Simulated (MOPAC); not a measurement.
## Polarizability calculation, with input and output: BH3O

System: BH3O (BH2(OH)).
Method: MNDOD, closed shell (MOPAC 23.2.5).

The geometry comes from this level: GFN2-xTB.

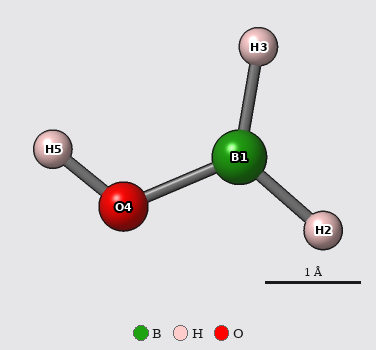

The structure (ball-and-stick view, seen on its broad side; atoms are numbered from 1 in the order of the input).

Input (mol.mop):
```
POLAR(E=(0.0)) 1SCF MNDOD AUX(PRECISION=6) THREADS=1


B   0.27100 1  0.30250 1 -0.10850 1
H   1.40360 1  0.39000 1 -0.39560 1
H  -0.43290 1  1.25140 1 -0.08070 1
O  -0.15940 1 -0.91870 1  0.17450 1
H  -1.08220 1 -1.02520 1  0.41030 1
```

File mol.sdf:
```

     RDKit          3D

  5  4  0  0  0  0  0  0  0  0999 V2000
    0.2710    0.3025   -0.1085 B   0  0  0  0  0  0  0  0  0  0  0  0
    1.4036    0.3900   -0.3956 H   0  0  0  0  0  0  0  0  0  0  0  0
   -0.4329    1.2514   -0.0807 H   0  0  0  0  0  0  0  0  0  0  0  0
   -0.1594   -0.9187    0.1745 O   0  0  0  0  0  0  0  0  0  0  0  0
   -1.0822   -1.0252    0.4103 H   0  0  0  0  0  0  0  0  0  0  0  0
  2  1  1  0
  3  1  1  0
  4  1  1  0
  5  4  1  0
M  END
$$$$
```

Machine: 1 thread of Arm Neoverse V2, 24 GiB of memory available, shared host.

Launch command:
```bash
obabel mol.sdf -omop -xk "POLAR(E=(0.0)) 1SCF MNDOD AUX(PRECISION=6) THREADS=1" -O mol.mop
mopac mol.mop
```

Log:
```
MOPAC v23.2.5
MNDOD CALCULATION RESULTS

 *  POLAR      - CALCULATE FIRST, SECOND AND THIRD-ORDER POLARIZABILITIES
 *  THREADS=1  - MULTI-THREADING NOT USED
POLAR(E=(0.0)) 1SCF MNDOD AUX(PRECISION=6) THREADS=1

   ATOM   CHEMICAL          X               Y               Z
  NUMBER   SYMBOL      (ANGSTROMS)     (ANGSTROMS)     (ANGSTROMS)

     1       B          0.27100000  *   0.30250000  *  -0.10850000  *
     2       H          1.40360000  *   0.39000000  *  -0.39560000  *
     3       H         -0.43290000  *   1.25140000  *  -0.08070000  *
     4       O         -0.15940000  *  -0.91870000  *   0.17450000  *
     5       H         -1.08220000  *  -1.02520000  *   0.41030000  *

          CARTESIAN COORDINATES

    NO.       ATOM           X           Y           Z

     1         B          0.2710      0.3025     -0.1085
     2         H          1.4036      0.3900     -0.3956
     3         H         -0.4329      1.2514     -0.0807
     4         O         -0.1594     -0.9187      0.1745
     5         H         -1.0822     -1.0252      0.4103

           Empirical Formula: H3 O B  =     5 atoms

      MOLECULAR POINT GROUP   :   Cs

      RHF CALCULATION, NO. OF DOUBLY OCCUPIED LEVELS = 6

 -------------------------------------------------------------------------------
 POLAR(E=(0.0)) 1SCF MNDOD AUX(PRECISION=6) THREADS=1

     1SCF WAS SPECIFIED, SO BFGS WAS NOT USED
     SCF FIELD WAS ACHIEVED

                              MNDOD CALCULATION

          FINAL HEAT OF FORMATION =        -77.95035 KCAL/MOL =    -326.14425 KJ/MOL

          COSMO AREA              =         66.19 SQUARE ANGSTROMS
          COSMO VOLUME            =         47.80 CUBIC ANGSTROMS

          IONIZATION POTENTIAL    =         12.113259 EV
          HOMO LUMO ENERGIES (EV) =        -12.113  2.126
          NO. OF FILLED LEVELS    =          6
          MOLECULAR WEIGHT        =         29.8331         POINT GROUP:  Cs

          MOLECULAR DIMENSIONS (Angstroms)

            Atom       Atom       Distance
            H     5    H     2     2.97178
            O     4    H     3     2.02129
            H     2    B     1     0.00222

          SCF CALCULATIONS        =          1

          WALL-CLOCK TIME         =      0.008 SECONDS
          COMPUTATION TIME        =      0.006 SECONDS

   ATOM   CHEMICAL          X               Y               Z
  NUMBER   SYMBOL      (ANGSTROMS)     (ANGSTROMS)     (ANGSTROMS)

     1       B          0.27100000  *   0.30250000  *  -0.10850000  *
     2       H          1.40360000  *   0.39000000  *  -0.39560000  *
     3       H         -0.43290000  *   1.25140000  *  -0.08070000  *
     4       O         -0.15940000  *  -0.91870000  *   0.17450000  *
     5       H         -1.08220000  *  -1.02520000  *   0.41030000  *

                             CARTESIAN COORDINATES

   1    B        0.271000000     0.302500000    -0.108500000
   2    H        1.403600000     0.390000000    -0.395600000
   3    H       -0.432900000     1.251400000    -0.080700000
   4    O       -0.159400000    -0.918700000     0.174500000
   5    H       -1.082200000    -1.025200000     0.410300000

           Empirical Formula: H3 O B  =     5 atoms

      MOLECULAR POINT GROUP   :   Cs

                  EIGENVALUES
 -42.35418 -22.17279 -18.04981 -15.26313 -14.12535 -12.11326   2.12637   2.48575
   4.47994   6.54444   7.91059

              NET ATOMIC CHARGES AND DIPOLE CONTRIBUTIONS

  ATOM NO.   TYPE          CHARGE      No. of ELECS.   s-Pop       p-Pop
    1          B           0.067618        2.9324     1.20473     1.72765
    2          H          -0.018365        1.0184     1.01837
    3          H          -0.047861        1.0479     1.04786
    4          O          -0.207034        6.2070     1.75383     4.45321
    5          H           0.205642        0.7944     0.79436
 DIPOLE           X         Y         Z       TOTAL
 POINT-CHG.    -0.847    -0.323     0.250     0.940
 HYBRID        -0.688     0.132     0.147     0.716
 SUM           -1.535    -0.191     0.397     1.597

          ATOMIC ORBITAL ELECTRON POPULATIONS

     Atom    s        px        py        pz
    1  B   1.20473   0.75324   0.66399   0.31043
    2  H   1.01837
    3  H   1.04786
    4  O   1.75383   1.28777   1.48377   1.68167
    5  H   0.79436

          MOLECULAR WEIGHT =   29.83

          ROTATIONAL CONSTANTS IN CM(-1)

          A =    6.09395672   B =    1.05212888   C =    0.89722309

           PRINCIPAL MOMENTS OF INERTIA IN UNITS OF 10**(-40)*GRAM-CM**2

          A =        4.5937   B =       26.6070   C =       31.2007

 ROTATION MATRIX FOR ORIENTATION OF MOLECULE:

         0.381985   -0.894822    0.231044
         0.896648    0.419397    0.141873
        -0.223850    0.152972    0.962544

          CARTESIAN COORDINATES

    NO.       ATOM         X         Y         Z

     1         B        0.7321    0.0197    0.0003
     2         H        1.3075   -1.0009   -0.0019
     3         H        1.3078    1.0518   -0.0009
     4         O       -0.5906   -0.0640    0.0000
     5         H       -1.0914    0.7532   -0.0013

 ENERGY OF "REORIENTED" SYSTEM WITHOUT FIELD:      -77.9503470990

  NFREQ=  1  IWFLB=  0  IBET=  1  IGAM=  1
  ATOL= 0.10000D-02  BTOL= 0.10000D-02    MAXITU=  500    MAXITA=  150

 CALCULATION OF STATIC FIELD QUANTITIES

 +++++ ALPHA AT       0.00000 EV.

                           COMPONENTS OF ALPHA

                     *X           *Y           *Z
           *=X:      12.7699       0.4259       0.4238
           *=Y:      -0.7351       9.1143       0.2815
           *=Z:       0.0004       0.0028       1.3015

  ISOTROPIC AVERAGE ALPHA =       7.72859 A.U. =      1.14519 ANG.**3

 +++++ BETA (SECOND HARMONIC GENERATION) AT       0.00000 EV.

                              COMPONENTS OF BETA
            *XX         *XY         *YY         *XZ         *YZ         *ZZ
   *=X   -41.71232   -12.89509   -10.19125    -2.74295    -2.31009    -0.37621
   *=Y   -14.22400    -8.72995    -7.86476    -2.05227    -1.85567    -0.10028
   *=Z    -0.05090    -0.02036    -0.00422     0.83360    -0.41254     0.17113

 AVERAGE BETAX(SHG) VALUE AT   0.00000 EV =        -30.2994 a.u. = -0.261769E-30 ESU
 AVERAGE BETAY(SHG) VALUE AT   0.00000 EV =        -12.9068 a.u. = -0.111507E-30 ESU
 AVERAGE BETAZ(SHG) VALUE AT   0.00000 EV =         -1.7478 a.u. = -0.150999E-31 ESU

 AVERAGE BETA (SHG) VALUE AT   0.00000 EV =         32.9802 a.u. =  0.284930E-30 ESU
   (1 a.u. = 8.639418X10-33 esu)

 +++++ ALPHA AT       0.00000 EV.

                           COMPONENTS OF ALPHA

                     *X           *Y           *Z
           *=X:      12.9570       0.4792       0.4377
           *=Y:      -0.9291       9.0727       0.2703
           *=Z:      -0.0724      -0.0227       1.2938

  ISOTROPIC AVERAGE ALPHA =       7.77451 A.U. =      1.15200 ANG.**3

 GAMMA (THIRD HARMONIC GENERATION) AT    0.00000 EV.

 GAMMA(X,X,X,X) =           920.24196
 GAMMA(Y,Y,Y,Y) =           138.16130
 GAMMA(Z,Z,Z,Z) =            -0.15265
 GAMMA(X,X,Y,Y) =           133.66333
 GAMMA(X,X,Z,Z) =            -1.04113
 GAMMA(Y,Y,X,X) =           128.49122
 GAMMA(Y,Y,Z,Z) =             0.44102
 GAMMA(Z,Z,X,X) =            53.30847
 GAMMA(Z,Z,Y,Y) =            37.76950

 AVERAGE GAMMA VALUE AT    0.00000 =           282.17660 a.u. =          142.12396 ESU (X10-39)

 *                    *
 * JOB ENDED NORMALLY *
 *                    *

 TOTAL JOB TIME:             0.02 SECONDS

 == MOPAC DONE ==
```

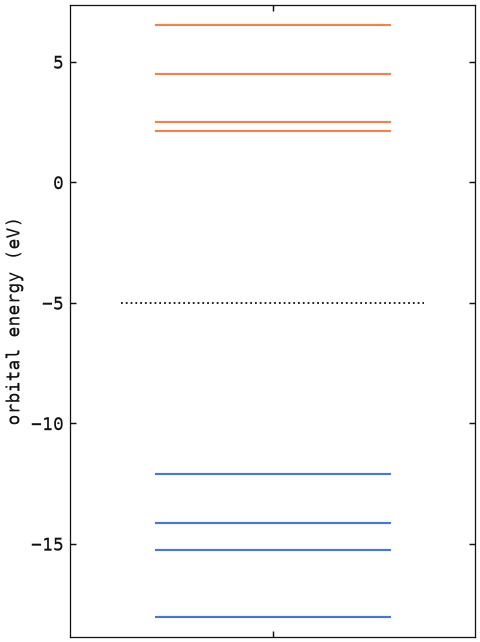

Orbital energies near the frontier; the dotted line parts filled from empty levels, and levels within 0.02 eV of each other stand side by side. Highest filled −12.11 eV, lowest empty 2.13 eV, 14.24 eV apart.

Key numbers:

- outcome: converged
- heat of formation: −77.95 kcal/mol
- basis functions: 11
- HOMO: −12.11 eV
- LUMO: 2.13 eV
- dipole moment: 1.60 D
- peak memory: 0.12 GiB

Remarks:

MOPAC's energies along a path are heats of formation.
